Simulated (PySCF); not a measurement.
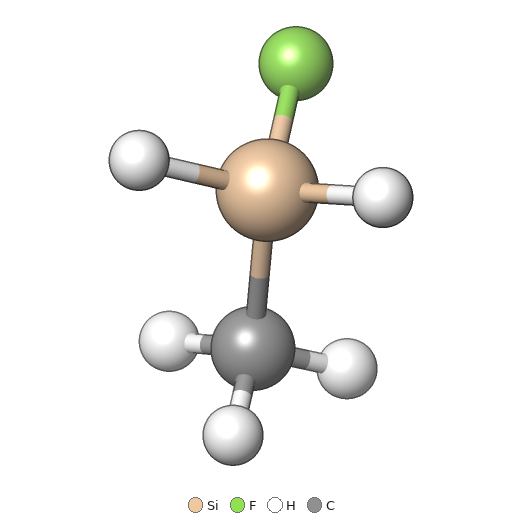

Rendered structure (ball-and-stick style).

The computed structure is the end point of a PBE0-D4/def2-TZVP optimisation. No frequency run is at hand to confirm it as a minimum.

Identify the structure.

It has 8 atoms: 1 carbon, 5 hydrogen, 1 fluorine and 1 silicon (CH5FSi). This geometry has Cs symmetry. Coordination: 1 Si tetrahedral; 1 C tetrahedral.

Timing: the PBE0-D4/def2-TZVP relaxation behind this (8 atoms in its input) took 21 s (wall time) on 4 threads of Arm Neoverse V1. The host was shared with other jobs, which can slow a run.
